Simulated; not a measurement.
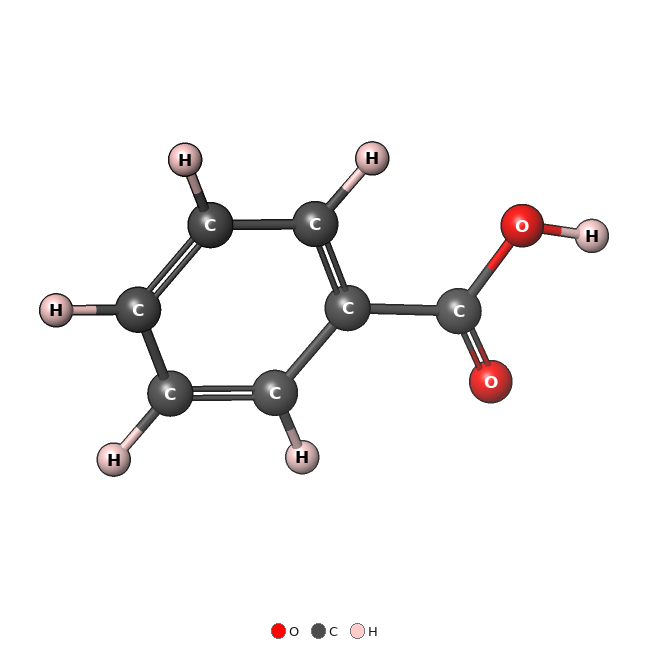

The structure as it stands in the input.

The calculation was set up as follows.

```yaml
crystal:
  periodic: [false, false, false]
  atoms:
    - {symbol: O, position_ang: [2.551025, -0.838918, 1.241975]}
    - {symbol: C, position_ang: [2.041903, -0.174799, 0.376581]}
    - {symbol: O, position_ang: [2.770914, 0.561806, -0.481008]}
    - {symbol: C, position_ang: [0.585214, -0.074082, 0.136293]}
    - {symbol: C, position_ang: [0.056881, 0.712068, -0.883505]}
    - {symbol: C, position_ang: [-1.314595, 0.771565, -1.066006]}
    - {symbol: C, position_ang: [-2.158325, 0.049315, -0.234150]}
    - {symbol: C, position_ang: [-1.632146, -0.735259, 0.783587]}
    - {symbol: C, position_ang: [-0.262934, -0.797491, 0.969219]}
    - {symbol: H, position_ang: [3.695198, 0.422086, -0.234427]}
    - {symbol: H, position_ang: [0.722639, 1.271904, -1.527358]}
    - {symbol: H, position_ang: [-1.727512, 1.383172, -1.859593]}
    - {symbol: H, position_ang: [-3.231583, 0.097938, -0.379525]}
    - {symbol: H, position_ang: [-2.292565, -1.298597, 1.432260]}
    - {symbol: H, position_ang: [0.173986, -1.401410, 1.755057]}
basis:
  gaussian: {orbitals: "6-31G*"}
hamiltonian: {xc: {name: BLYP}, dispersion: d3bj}
md: {timestep: 1 fs, n_steps: 50, ensemble: nvt_nose_hoover, temperature: 1000, initial_velocities: maxwell_boltzmann, seed: 931}
```

Command:

```sh
dft run in.yaml --threads 2 --pin off --events-out ev --progress --plain --max-ram 32768MiB --backend cpu
```

Result (its end):

```
mean field -11446.51624634 eV, -420.6517133257 hartree, gradient 2.7e-5 eV, S^2 0.000000; 1 other end points of the search recorded, 0 dependent functions left out
the calculation of the forces begins
reference -11446.51655652 eV, -420.6517247246 hartree; 32, 32 occupied and 115, 115 virtual orbitals, 1671 factors
md step    50: t =    50.00 fs  T =   650.0 K  F+E_penalty+E_count = -11447.38098207 eV  E_kin = 1.092272 eV  conserved = -11446.38981949 eV  (57 SCF iters, 3 dispersion substeps)
Total energy: -11447.38129225 eV, -420.6835031765 hartree
Atom 0 at     2.575153    -0.699559     1.387899 Å, force    -1.862053     0.411105    -1.480704 eV/Å
Atom 1 at     2.005665    -0.193694     0.367344 Å, force     3.249885    -0.086798     1.265624 eV/Å
Atom 2 at     2.870270     0.456338    -0.508669 Å, force     1.616304    -0.588377     1.410263 eV/Å
Atom 3 at     0.587964    -0.137305     0.029800 Å, force    -0.560569     1.552619    -1.337091 eV/Å
Atom 4 at     0.035995     0.779308    -1.010147 Å, force    -2.032519    -1.360512     2.751043 eV/Å
Atom 5 at    -1.412255     0.923414    -0.991987 Å, force     1.587477    -1.340887    -0.846028 eV/Å
Atom 6 at    -2.202224     0.033824    -0.166345 Å, force    -0.045259     1.395984    -0.860817 eV/Å
Atom 7 at    -1.629401    -0.837604     0.773521 Å, force     0.594946     1.158757    -0.827606 eV/Å
Atom 8 at    -0.228599    -0.873370     0.896998 Å, force    -0.098045    -0.722776     0.648383 eV/Å
Atom 9 at     3.783552     0.282602     0.046275 Å, force    -2.300043     0.557753    -1.632270 eV/Å
Atom 10 at     0.614928     1.458170    -1.615786 Å, force     0.570535    -0.081826    -0.190082 eV/Å
Atom 11 at    -1.816726     1.548643    -1.834434 Å, force    -0.169841    -0.392894     1.075619 eV/Å
Atom 12 at    -3.305965     0.119743    -0.218673 Å, force     0.434348    -0.087831    -0.021661 eV/Å
Atom 13 at    -2.312745    -1.333877     1.419311 Å, force    -0.334947    -0.850923     0.752547 eV/Å
Atom 14 at     0.310053    -1.461946     1.691251 Å, force    -0.650221     0.436606    -0.707219 eV/Å
Dipole moment:    -0.415119     0.146982    -0.219752 e Å
```

The calculation finished and met its thresholds.

Timing: the calculation behind this (15 atoms in its input) needed 2.4 min of wall time on 2 threads of AMD EPYC 7R13. The host was shared, so the time is rough. The program was a development build.
